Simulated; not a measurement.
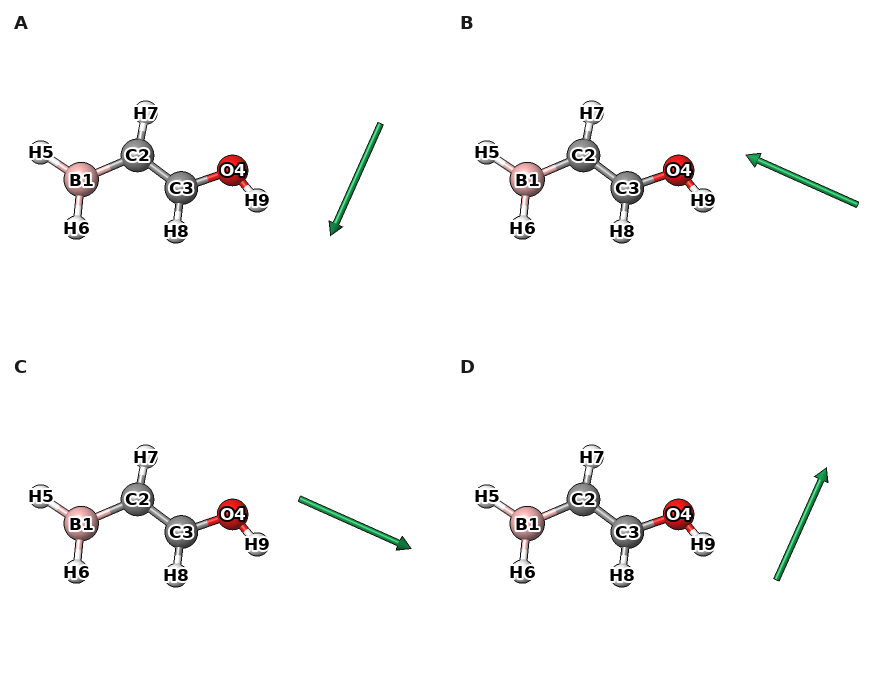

The same molecule four times, each with an arrow. The geometry was computed by an optimisation with PBE-D4/def2-SVP. No frequency run is at hand to confirm it as a minimum. Level of theory: RKS PBE-D4/def2-SVP.

Which arrow points along the dipole moment, from the negative to the positive end?

C. The dipole moment is 3.69 D; it points from the side of H5 to the side of H9 (the outermost atoms at the two ends).

The run behind this (9 atoms in its input) took 10 s on 2 threads of Arm Neoverse V1. The host was shared, and the program was a development build.
